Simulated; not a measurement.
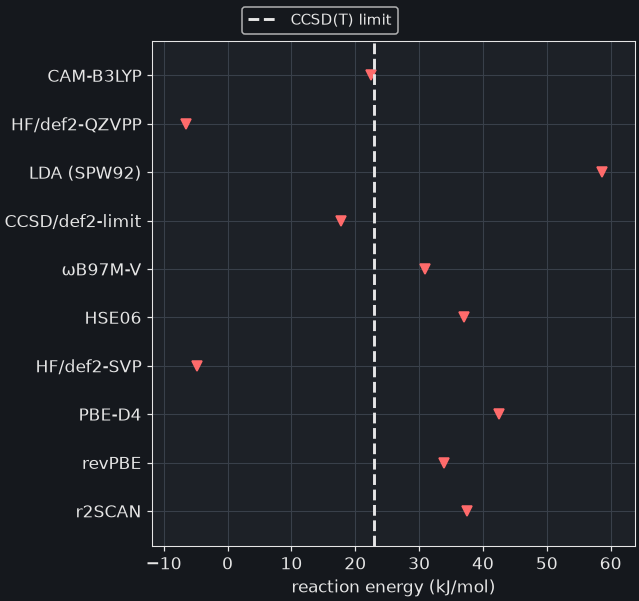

Electronic reaction energy of C₃H₈Si (CC(C)[SiH]) [singlet] + HBr (Br) → C₃H₇Br (CC(C)Br) + SiH₂ ([SiH2]) [singlet] (SMILES in brackets) at several levels (functionals in def2-TZVPP unless a basis is named), isolated molecules at PBE0-D4 triple-zeta geometries, minima by their frequencies, no zero-point or thermal terms. The line is frozen-core CCSD(T) at the basis limit (MP2 extrapolated from triple and quadruple zeta, plus CCSD(T) less MP2 in a smaller set). No dispersion term is added to CAM-B3LYP, HSE06, revPBE and r2SCAN. The distance of HF/def2-SVP to the limit includes basis error.

What do zero-point energy and temperature add?

Answer. Zero-point change −0.6 kJ/mol; at 298.15 K and 1 bar the CCSD(T) limit plus thermal terms gives an enthalpy of reaction of 22.8 and a free energy of 18.4 kJ/mol (harmonic PBE0-D4 modes, ideal gas).

Give the values.

Answer.
| level | kJ/mol | less CCSD(T) limit |
| --- | --- | --- |
| CAM-B3LYP | 22.5 | −0.5 |
| HF/def2-QZVPP | −6.6 | −29.6 |
| LDA (SPW92) | 58.6 | 35.6 |
| CCSD/def2-limit | 17.8 | −5.2 |
| ωB97M-V | 30.9 | 7.9 |
| HSE06 | 37.0 | 14.0 |
| HF/def2-SVP | −4.9 | −27.9 |
| PBE-D4 | 42.5 | 19.5 |
| revPBE | 33.9 | 10.9 |
| r2SCAN | 37.5 | 14.5 |
| CCSD(T) limit | 23.0 | 0.0 |

Caveats: no scalar relativity up to krypton; outer-core shells are correlated without core-valence functions, which makes the correlated values less sure.
